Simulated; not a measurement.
Molecular dynamics, with input and output: N (part 1 of 4)

The run: molecular dynamics of N (Pa-3, 16 atoms in the cell). Method and program: DFT PBE+D3(BJ), scalar-relativistic, plane waves, PAW.

The structure derives from a Materials Project entry. The run did not end well. It belongs to a series of runs on one base structure; here: dynamics (nve) at 1800 K, volume × 1.06. Figures and captions count atoms from 1; the log counts them from 0 in places.

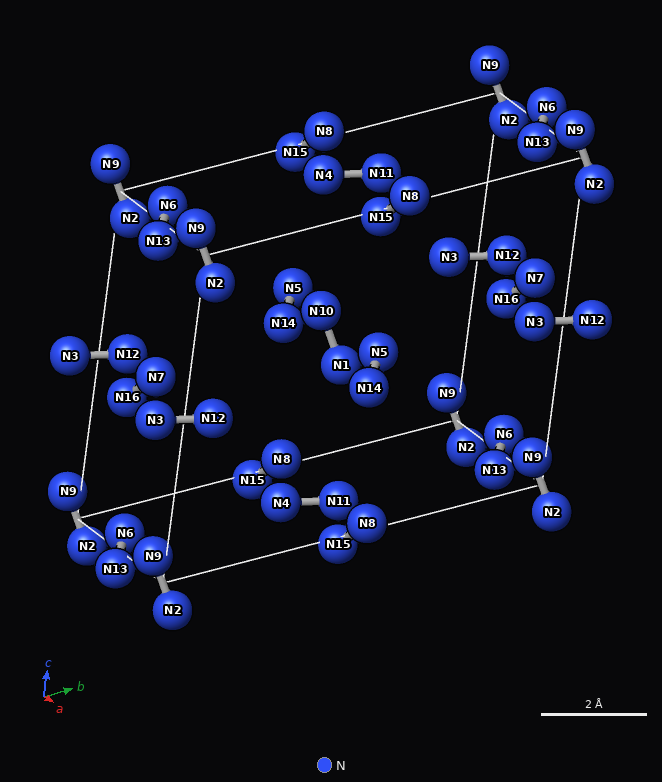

Figure 1. The starting structure (ball-and-stick view of the cell of the calculation, seen slightly off an axis; atoms are numbered from 1 in the order of the input). Near neighbours in the crystal (not all of them lie inside the picture): N has 1 N at 1.13 Å.

**Input file**
```yaml
crystal:
  lattice:
    - [-5.6695751054, 5.6695751054, 0.0]
    - [0.0, 5.6695751054, -5.6695751054]
    - [-5.6695751054, 0.0, -5.6695751054]
  atoms:
    - { symbol: "N", position: [0.528698665, 0.528698665, 0.413904005] }
    - { symbol: "N", position: [0.028698665, 0.028698665, 0.913904005] }
    - { symbol: "N", position: [0.028698665, 0.913904005, 0.528698665] }
    - { symbol: "N", position: [0.528698665, 0.413904005, 0.028698665] }
    - { symbol: "N", position: [0.913904005, 0.528698665, 0.528698665] }
    - { symbol: "N", position: [0.413904005, 0.028698665, 0.028698665] }
    - { symbol: "N", position: [0.528698665, 0.028698665, 0.528698665] }
    - { symbol: "N", position: [0.028698665, 0.528698665, 0.028698665] }
    - { symbol: "N", position: [0.971301335, 0.971301335, 0.086095995] }
    - { symbol: "N", position: [0.471301335, 0.471301335, 0.586095995] }
    - { symbol: "N", position: [0.471301335, 0.586095995, 0.971301335] }
    - { symbol: "N", position: [0.971301335, 0.086095995, 0.471301335] }
    - { symbol: "N", position: [0.586095995, 0.971301335, 0.971301335] }
    - { symbol: "N", position: [0.086095995, 0.471301335, 0.471301335] }
    - { symbol: "N", position: [0.971301335, 0.471301335, 0.971301335] }
    - { symbol: "N", position: [0.471301335, 0.971301335, 0.471301335] }
basis:
  ecutwfc: 420
kpoints:
  mp_grid: { grid: [2, 2, 2], shift: [0.5, 0.5, 0.5] }
hamiltonian:
  xc: pbe
  dispersion: d3bj
scf:
  occupations: { method: fermi_dirac, width: 0.1551 }
  lower_state_search: "off"
  convergence: { dr2_threshold: 1.0e-07 }
output:
  forces: true
  stress: true
md:
  timestep: 4.0
  n_steps: 113
  ensemble: nve
  temperature: 1800.0
  initial_velocities: maxwell_boltzmann
  seed: 33697
```

Launched with:
```bash
dft run input.yaml --threads 4 --pin off --max-ram 5120MiB --backend cpu --events-out ev --progress --plain --runs-dir out
```

**What the program printed**
```
Warning: md: disabling space-group detection — thermal motion breaks the input geometry's symmetry, so no spatial operation reduces the k-mesh or symmetrises the density; time reversal is kept, so that k and −k are solved as one point where they differ and the mesh holds both, and exact exchange and, on two spinor components, a DFT+U term hold to it where the run has them: on two components no moment then forms, and a state that bears one, which a typed moment (crystal.atoms[].spin; refused beside efield: under a hybrid functional) reaches, can lie lower, under hf by electronvolts; crystal.symmetry.detect: false (a key that needs symmetry detection or time reversal refuses this as the deck is read) with time_reversal: false beside it drops time reversal too
Warning: output.stress: scf.convergence.dr2_threshold = 1e-7 eV (the SCF's general default) is looser than the 1.6e-9 eV advised for a printed stress (1e-10 eV for each atom of the cell: 16). What an SCF threshold leaves in a stress goes as its square root, and in the free energy as the threshold itself, and one threshold admits the most on a small cell: of the crystals measured, under no hybrid functional and no lock of the moments, on runs that ended without the residual-converged pass, on stresses that held no estimate of that error, the worst erred by over 100 MPa in a component at 1e-7 eV an atom and by under 5 at 1e-10. Set scf.convergence.dr2_threshold to 1.6e-9 eV or tighter. The threshold is an SCF's pass mark: one that does not reach it within its budget of iterations ends unconverged, or closes short of it on a stop that the run arms, and scf.convergence.dr2_threshold's page says what that costs each kind of run
band count auto-derived: 58, from the close of a first SCF at 56 (N_el = 80.0; filled up to band 40; 56 by the electrons, moments and atoms)
Engine: dft, x86_64-unknown-linux-gnu
Pseudopotentials: kind: paw
Pseudopotential: N, paw, valence charge 5, recommended cutoff 420 eV (normal), N.paw
Functional definition: PBE
  parameter kappa = 0.804
  parameter beta = 0.06672455060314922
  exchange = pbe_x(kappa = kappa, mu = beta*pi^2/3)
  correlation = pbe_c(beta = beta)
Crystal: 16 atoms, lattice volume = 364.487 Å³
Basis set: ecut = 420 eV, 7119 PW (Γ), exchange–correlation on 108×108×108 points (8 copies of the dense FFT grid, shifted against one another)
Bands: 56, of which v1, the nominal top of the filled ones, is band 40 counted from 1 (39 counted from 0)
Symmetry: 1 space group operations
k-points: 4 of 8 (time reversal used)
Non-local potential: N, projectors of the file, l = 0: 2, l = 1: 2, l = 2: 1
PAW form: soft (Blöchl's): semilocal exchange-correlation on the pseudo side does not see the compensation charge
PAW one-centre angular grid: N, 110 points (default); XC on 64 Gauss nodes
Initial density: superposition of atomic densities (neutral atoms: chi_scale 0, normalization atom), corrected by the library's trained network
Initial wavefunctions: pseudopotential atomic-orbital guess
Functional: x = pbe(κ = 0.804, μ = 0.2195149727645171), c = pbe(β = 0.06672455060314922)
SCF iter   1: F=—  HF=-6144.769324 eV  |F-HF|=—  |Δ(HF+E_count)|=         —  Δρ=3.40e-3  dr2=4.11e-2  ethr=1.77e-3  ⟨swp⟩=5.0  Hψ=846  notcnv=0
preconditioner: auto → Resta (q_TF=auto, 2.119 Å⁻¹)  ε∞=2.9  [insulator: Δε(μ)=7.199 eV  Ē_g=12.599 eV  σ=0.155 eV  W_gap=1.00  n_scr=58 (ndim 8)  ℏωp=17.4 eV  f_vac=0.277  D(μ)=0.00/eV (n_scr^D=0)  ε∞_Penn≈2.9]
SCF iter   2: F=—  HF=-6144.801361 eV  |F-HF|=—  |Δ(HF+E_count)|=   3.20e-2  Δρ=1.46e-3  dr2=7.21e-3  ethr=5.14e-5  ⟨swp⟩=2.0  Hψ=353  notcnv=0
SCF iter   3: F=—  HF=-6144.804124 eV  |F-HF|=—  |Δ(HF+E_count)|=   2.76e-3  Δρ=4.54e-4  dr2=4.73e-4  ethr=9.02e-6  ⟨swp⟩=2.0  Hψ=352  notcnv=0
SCF iter   4: F=—  HF=-6144.804151 eV  |F-HF|=—  |Δ(HF+E_count)|=   2.73e-5  Δρ=3.08e-4  dr2=3.62e-4  ethr=5.91e-7  ⟨swp⟩=2.0  Hψ=351  notcnv=0
SCF iter   5: F=—  HF=-6144.804084 eV  |F-HF|=—  |Δ(HF+E_count)|=   6.73e-5  Δρ=7.35e-5  dr2=2.11e-5  ethr=4.52e-7  ⟨swp⟩=3.0  Hψ=384  notcnv=0
SCF iter   6: F=—  HF=-6144.804087 eV  |F-HF|=—  |Δ(HF+E_count)|=   3.26e-6  Δρ=1.59e-5  dr2=8.74e-7  ethr=2.64e-8  ⟨swp⟩=2.0  Hψ=384  notcnv=0
SCF iter   7: F=—  HF=-6144.804089 eV  |F-HF|=—  |Δ(HF+E_count)|=   1.49e-6  Δρ=7.64e-6  dr2=2.22e-7  ethr=1.09e-9  ⟨swp⟩=2.0  Hψ=351  notcnv=0
SCF iter   8: F=-6144.804089 eV  HF=-6144.804089 eV  |F-HF|=1.27e-8  |Δ(HF+E_count)|=   4.04e-8  Δρ=1.87e-6  dr2=1.35e-8  ethr=1.25e-10  ⟨swp⟩=4.0  Hψ=629  notcnv=0
SCF 1, on 56 bands, converged in 8 iterations: F = -6144.804089 eV; the run's SCF on all bands comes behind
  greatest PAW one-centre occupation: 0.854 electrons in one spin orbital (limit 2), on the N atom at site 9 (counted from 0), in its partial waves of l = 0
Bands: 58, of which v1, the nominal top of the filled ones, is band 40 counted from 1 (39 counted from 0)
Initial density: handed on by an earlier stage of this run
iter 1 solved again at ethr=7.73e-8 eV; its pass at ethr=3.10e-3 eV (dr2=6.18e-5 eV) is discarded
SCF iter   1: F=—  HF=-6144.804089 eV  |F-HF|=—  |Δ(HF+E_count)|=         —  Δρ=2.00e-6  dr2=1.37e-8  ethr=7.73e-8  ⟨swp⟩=3.0  Hψ=1576  notcnv=0
eigensolver tolerance schedule: the retry pair's looser diagonalisation over-reported the residual by 4526.58 of it (diagonalisation noise at 0.13 of the residual, at the tolerance the schedule requests for it); recorded, not acted on — ethr = c·dr2/N_el stays at c = 1.0e-1
preconditioner: auto → Resta (q_TF=auto, 2.119 Å⁻¹)  ε∞=2.8  [insulator: Δε(μ)=7.228 eV  Ē_g=13.043 eV  σ=0.155 eV  W_gap=1.00  n_scr=58 (ndim 8)  ℏωp=17.4 eV  f_vac=0.249  D(μ)=0.00/eV (n_scr^D=0)  ε∞_Penn≈2.8]
SCF iter   2: F=-6144.804089 eV  HF=-6144.804089 eV  |F-HF|=3.64e-9  |Δ(HF+E_count)|=   3.12e-8  Δρ=1.27e-6  dr2=6.38e-9  ethr=1.71e-11  ⟨swp⟩=5.0  Hψ=757  notcnv=0
SCF 2 converged in 2 iterations: F = -6144.804089 eV  dr2 = 6.38e-9
  greatest PAW one-centre occupation: 0.854 electrons in one spin orbital (limit 2), on the N atom at site 3 (counted from 0), in its partial waves of l = 0
NSCF: frozen V_eff on 4 k-points
md step     0: t =     0.00 fs  T =  1800.0 K  F+E_penalty+E_count = -6144.80408873 eV  E_kin = 3.490020 eV  conserved = -6141.31406876 eV  P_inst = -3.2651 GPa  (10 SCF iters)
Initial wavefunctions: those handed on with the density
iter 1 solved again at ethr=2.32e-3 eV; its pass at ethr=3.10e-3 eV (dr2=1.86e0 eV) is discarded
SCF iter   1: F=—  HF=-6143.297613 eV  |F-HF|=—  |Δ(HF+E_count)|=         —  Δρ=3.24e-2  dr2=1.85e0  ethr=2.32e-3  ⟨swp⟩=1.0  Hψ=1219  notcnv=0
preconditioner: auto → Resta (q_TF=auto, 2.119 Å⁻¹)  ε∞=2.7  [insulator: Δε(μ)=7.085 eV  Ē_g=13.185 eV  σ=0.155 eV  W_gap=1.00  n_scr=58 (ndim 8)  ℏωp=17.0 eV  f_vac=0.262  D(μ)=0.00/eV (n_scr^D=0)  ε∞_Penn≈2.7]
SCF iter   2: F=—  HF=-6142.742384 eV  |F-HF|=—  |Δ(HF+E_count)|=   5.55e-1  Δρ=1.29e-2  dr2=2.16e-1  ethr=2.32e-3  ⟨swp⟩=3.0  Hψ=476  notcnv=0
SCF iter   3: F=—  HF=-6142.710945 eV  |F-HF|=—  |Δ(HF+E_count)|=   3.14e-2  Δρ=4.13e-3  dr2=4.54e-2  ethr=2.70e-4  ⟨swp⟩=2.0  Hψ=475  notcnv=0  defer=12
SCF iter   4: F=—  HF=-6142.703881 eV  |F-HF|=—  |Δ(HF+E_count)|=   7.06e-3  Δρ=1.71e-3  dr2=4.80e-3  ethr=5.67e-5  ⟨swp⟩=2.0  Hψ=354  notcnv=0  defer=12
SCF iter   5: F=—  HF=-6142.703876 eV  |F-HF|=—  |Δ(HF+E_count)|=   4.72e-6  Δρ=4.64e-4  dr2=5.54e-4  ethr=6.00e-6  ⟨swp⟩=2.0  Hψ=302  notcnv=0  defer=12
SCF iter   6: F=—  HF=-6142.703824 eV  |F-HF|=—  |Δ(HF+E_count)|=   5.20e-5  Δρ=9.73e-5  dr2=5.05e-5  ethr=6.92e-7  ⟨swp⟩=2.0  Hψ=363  notcnv=0  defer=12
SCF iter   7: F=—  HF=-6142.703741 eV  |F-HF|=—  |Δ(HF+E_count)|=   8.36e-5  Δρ=7.40e-5  dr2=2.18e-5  ethr=6.32e-8  ⟨swp⟩=2.0  Hψ=347  notcnv=0  defer=12
SCF iter   8: F=—  HF=-6142.703738 eV  |F-HF|=—  |Δ(HF+E_count)|=   2.98e-6  Δρ=2.64e-5  dr2=2.62e-6  ethr=2.72e-8  ⟨swp⟩=2.0  Hψ=343  notcnv=0  defer=12
SCF iter   9: F=—  HF=-6142.703738 eV  |F-HF|=—  |Δ(HF+E_count)|=   2.75e-7  Δρ=7.98e-6  dr2=3.17e-7  ethr=3.28e-9  ⟨swp⟩=2.0  Hψ=363  notcnv=0  defer=12
SCF iter  10: F=—  HF=-6142.703738 eV  |F-HF|=—  |Δ(HF+E_count)|=   3.55e-8  Δρ=8.42e-6  dr2=2.77e-7  ethr=1.25e-10  ⟨swp⟩=4.0  Hψ=696  notcnv=0
SCF iter  11: F=-6142.703738 eV  HF=-6142.703738 eV  |F-HF|=4.49e-9  |Δ(HF+E_count)|=   5.15e-8  Δρ=1.87e-6  dr2=1.61e-8  ethr=1.25e-10  ⟨swp⟩=2.5  Hψ=754  notcnv=0
SCF 3 converged in 11 iterations: F = -6142.703738 eV  dr2 = 1.61e-8
  greatest PAW one-centre occupation: 0.865 electrons in one spin orbital (limit 2), on the N atom at site 12 (counted from 0), in its partial waves of l = 0
md step     1: t =     4.00 fs  T =  1828.3 K  F+E_penalty+E_count = -6142.70373760 eV  E_kin = 3.544929 eV  conserved = -6139.15880902 eV  P_inst = 7.7618 GPa  (11 SCF iters, 3 dispersion substeps)
[... from here on the SCF iterations and repeated set-up lines of each step are left out, up to the last step ...]
SCF 4 converged in 13 iterations: F = -6140.049494 eV  dr2 = 7.12e-8
md step     2: t =     8.00 fs  T =  2353.4 K  F+E_penalty+E_count = -6140.04949443 eV  E_kin = 4.562931 eV  conserved = -6135.48656374 eV  P_inst = -2.8464 GPa  (13 SCF iters, 3 dispersion substeps)
SCF 5 converged in 12 iterations: F = -6139.594589 eV  dr2 = 1.63e-8
md step     3: t =    12.00 fs  T =  1961.7 K  F+E_penalty+E_count = -6139.59458902 eV  E_kin = 3.803468 eV  conserved = -6135.79112091 eV  P_inst = -6.9761 GPa  (12 SCF iters, 3 dispersion substeps)
SCF 6 converged in 11 iterations: F = -6141.100205 eV  dr2 = 6.68e-8
md step     4: t =    16.00 fs  T =  3672.8 K  F+E_penalty+E_count = -6141.10020499 eV  E_kin = 7.121119 eV  conserved = -6133.97908583 eV  P_inst = 8.1284 GPa  (11 SCF iters, 3 dispersion substeps)
SCF 7 converged in 14 iterations: F = -6106.126901 eV  dr2 = 3.16e-8
md step     5: t =    20.00 fs  T = 72121.9 K  F+E_penalty+E_count = -6106.12690066 eV  E_kin = 139.837206 eV  conserved = -5966.28969462 eV  P_inst = 68.8146 GPa  (14 SCF iters, 3 dispersion substeps)
SCF 8 converged in 18 iterations: F = -6122.373154 eV  dr2 = 5.28e-8
md step     6: t =    24.00 fs  T = 331442.7 K  F+E_penalty+E_count = -6122.37315416 eV  E_kin = 642.634169 eV  conserved = -5479.73898545 eV  P_inst = 196.2442 GPa  (18 SCF iters, 13 dispersion substeps)
SCF 9 converged in 17 iterations: F = -6113.742107 eV  dr2 = 2.09e-8
md step     7: t =    28.00 fs  T = 330410.8 K  F+E_penalty+E_count = -6113.74210696 eV  E_kin = 640.633416 eV  conserved = -5473.10869084 eV  P_inst = 199.4575 GPa  (17 SCF iters, 19 dispersion substeps)
SCF 10 converged in 19 iterations: F = -6120.965795 eV  dr2 = 5.57e-8
md step     8: t =    32.00 fs  T = 328978.3 K  F+E_penalty+E_count = -6120.96579495 eV  E_kin = 637.856096 eV  conserved = -5483.10969926 eV  P_inst = 195.9606 GPa  (19 SCF iters, 19 dispersion substeps)
SCF 11 converged in 17 iterations: F = -6099.796404 eV  dr2 = 1.80e-8
md step     9: t =    36.00 fs  T = 408692.7 K  F+E_penalty+E_count = -6099.79640366 eV  E_kin = 792.414276 eV  conserved = -5307.38212752 eV  P_inst = 269.4926 GPa  (17 SCF iters, 19 dispersion substeps)
SCF 12 converged in 22 iterations: F = -6022.748616 eV  dr2 = 3.45e-8
md step    10: t =    40.00 fs  T = 1076350.7 K  F+E_penalty+E_count = -6022.74861587 eV  E_kin = 2086.936298 eV  conserved = -3935.81231742 eV  P_inst = 710.6303 GPa  (22 SCF iters, 23 dispersion substeps)
SCF 13 converged in 22 iterations: F = -6099.485855 eV  dr2 = 2.99e-8
md step    11: t =    44.00 fs  T = 2612878.0 K  F+E_penalty+E_count = -6099.48585492 eV  E_kin = 5066.109109 eV  conserved = -1033.37674629 eV  P_inst = 1577.5995 GPa  (43 SCF iters, 17 dispersion substeps)
SCF 14 converged in 21 iterations: F = -6095.296459 eV  dr2 = 2.35e-8
md step    12: t =    48.00 fs  T = 2609555.4 K  F+E_penalty+E_count = -6095.29645909 eV  E_kin = 5059.666979 eV  conserved = -1035.62948035 eV  P_inst = 1577.0427 GPa  (21 SCF iters)
SCF 15 converged in 20 iterations: F = -6080.169007 eV  dr2 = 3.78e-8
md step    13: t =    52.00 fs  T = 2705798.8 K  F+E_penalty+E_count = -6080.16900726 eV  E_kin = 5246.273156 eV  conserved = -833.89585133 eV  P_inst = 1640.7616 GPa  (20 SCF iters)
SCF 16 converged in 14 iterations: F = -6017.231797 eV  dr2 = 7.38e-8
md step    14: t =    56.00 fs  T = 3095565.4 K  F+E_penalty+E_count = -6017.23179663 eV  E_kin = 6001.991653 eV  conserved = -15.24014384 eV  P_inst = 1913.0839 GPa  (14 SCF iters)
SCF 17 converged in 17 iterations: F = -6070.961578 eV  dr2 = 5.75e-8
md step    15: t =    60.00 fs  T = 4258964.4 K  F+E_penalty+E_count = -6070.96157793 eV  E_kin = 8257.705922 eV  conserved = 2186.74434375 eV  P_inst = 2593.6323 GPa  (17 SCF iters)
SCF 18 converged in 17 iterations: F = -6031.960343 eV  dr2 = 4.77e-8
md step    16: t =    64.00 fs  T = 4838161.2 K  F+E_penalty+E_count = -6031.96034303 eV  E_kin = 9380.710681 eV  conserved = 3348.75033818 eV  P_inst = 2983.8410 GPa  (17 SCF iters)
SCF 19 converged in 22 iterations: F = -6071.821280 eV  dr2 = 3.88e-8
md step    17: t =    68.00 fs  T = 5675533.8 K  F+E_penalty+E_count = -6071.82127958 eV  E_kin = 11004.292390 eV  conserved = 4932.47111092 eV  P_inst = 3454.7588 GPa  (22 SCF iters)
SCF 20 converged in 16 iterations: F = -6075.604143 eV  dr2 = 1.25e-8
md step    18: t =    72.00 fs  T = 5763064.6 K  F+E_penalty+E_count = -6075.60414282 eV  E_kin = 11174.005775 eV  conserved = 5098.40163260 eV  P_inst = 3477.7810 GPa  (16 SCF iters)
SCF 21 converged in 17 iterations: F = -6038.443292 eV  dr2 = 1.39e-8
md step    19: t =    76.00 fs  T = 5800839.4 K  F+E_penalty+E_count = -6038.44329156 eV  E_kin = 11247.247443 eV  conserved = 5208.80415116 eV  P_inst = 3538.2528 GPa  (17 SCF iters)
SCF 22 converged in 13 iterations: F = -6078.211922 eV  dr2 = 2.58e-8
md step    20: t =    80.00 fs  T = 6163819.7 K  F+E_penalty+E_count = -6078.21192206 eV  E_kin = 11951.029949 eV  conserved = 5872.81802654 eV  P_inst = 3739.6245 GPa  (13 SCF iters)
SCF 23 converged in 14 iterations: F = -5817.612679 eV  dr2 = 5.79e-8
md step    21: t =    84.00 fs  T = 9497259.2 K  F+E_penalty+E_count = -5817.61267948 eV  E_kin = 18414.235739 eV  conserved = 12596.62305980 eV  P_inst = 5840.0648 GPa  (14 SCF iters)
SCF 24 converged in 12 iterations: F = -6076.816250 eV  dr2 = 4.63e-8
md step    22: t =    88.00 fs  T = 20629497.3 K  F+E_penalty+E_count = -6076.81624952 eV  E_kin = 39998.531968 eV  conserved = 33921.71571835 eV  P_inst = 12508.0466 GPa  (26 SCF iters)
SCF 25 converged in 17 iterations: F = -6085.764279 eV  dr2 = 1.63e-8
md step    23: t =    92.00 fs  T = 20781268.0 K  F+E_penalty+E_count = -6085.76427873 eV  E_kin = 40292.800133 eV  conserved = 34207.03585449 eV  P_inst = 12576.0917 GPa  (17 SCF iters)
SCF 26 converged in 13 iterations: F = -6044.459748 eV  dr2 = 5.33e-8
md step    24: t =    96.00 fs  T = 20912985.9 K  F+E_penalty+E_count = -6044.45974772 eV  E_kin = 40548.187934 eV  conserved = 34503.72818661 eV  P_inst = 12703.5445 GPa  (13 SCF iters)
SCF 27 converged in 15 iterations: F = -6059.856608 eV  dr2 = 4.32e-8
md step    25: t =   100.00 fs  T = 21266764.7 K  F+E_penalty+E_count = -6059.85660796 eV  E_kin = 41234.129798 eV  conserved = 35174.27318984 eV  P_inst = 12902.7661 GPa  (15 SCF iters)
SCF 28 converged in 12 iterations: F = -6032.312098 eV  dr2 = 6.50e-8
```

The PBE+D3(BJ) dynamics run behind this (16 atoms in its input) was stopped at its time limit after 2.7 min of wall time on 4 threads (processor not recorded). The program was a development build.
